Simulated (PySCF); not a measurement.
Single-point calculation, with input and output: AlLiOF2

AlLiOF2, SMILES [Li][O][Al]([F])[F], computed with RKS wB97M-V/def2-TZVPP, density fitting (PySCF 2.14.0).

The geometry is a minimum found at another level. The geometry comes from this level: PBE0-D4/def2-TZVP.

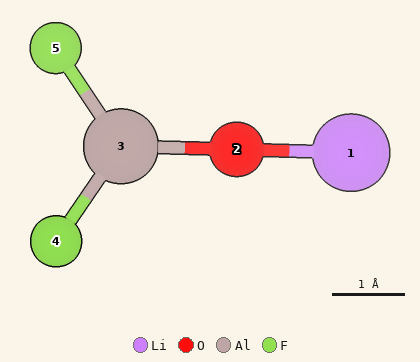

**Figure 1.** The structure as given in the input (ball-and-stick view, seen at a tilt; atoms are numbered from 1 in the order of the input). Sticks mark near contacts.

Key numbers:

| quantity | value |
| --- | --- |
| outcome | converged |
| total energy | −14290.7422 eV |
| hardware | 2 threads of AMD EPYC, 23 GiB of memory available, shared host |
| wall time | 2.5 min (CPU time 4.9 min) |
| peak memory | 0.81 GiB |

Input file:
```python
import json, numpy as np
from pyscf import gto, scf, dft, mp, cc
EV, BOHR = 27.211386245988, 0.529177210903
mol = gto.M(atom="""
Li -1.528877 -1.254790 1.751717
O -0.596194 -0.467470 0.677160
Al 0.346922 0.324997 -0.412468
F 1.394916 -0.428372 -1.445663
F 0.359642 1.966906 -0.605054
""", basis="def2-tzvpp", charge=0, spin=0, max_memory=4335, verbose=0)
def mean_field(mol, dm=None):
    mf = dft.RKS(mol, xc="wb97m-v").density_fit()
    mf.conv_tol = 1e-9; mf.grids.level = 4
    mf.kernel(dm0=dm)
    if not mf.converged: mf = mf.newton().run(mf.mo_coeff, mf.mo_occ)
    assert mf.converged
    return mf
def d4(mol):
    return 0.0, np.zeros((5, 3))
def energy_and_gradient(mol, dm=None):
    mf = mean_field(mol, dm); e, g = d4(mol)
    return mf, (mf.e_tot + e) * EV, (mf.nuc_grad_method().kernel()[:5] + g) * EV / BOHR
out = {}
mf = mean_field(mol); e = d4(mol)[0]
out.update(energy=(mf.e_tot + e) * EV, converged=True, dispersion=e * EV)
out['s2'] = mf.spin_square()[0]; out['nelec'] = mol.nelec
print(f"Total energy {out['energy']:.6f} eV, <S^2> {out['s2']:.4f}")
json.dump(out, open("out.json", "w"), default=float)
```

Launch command:
```bash
OMP_NUM_THREADS=2 python run.py
```

Log:
```
Total energy -14290.742210 eV, <S^2> 0.0000
```
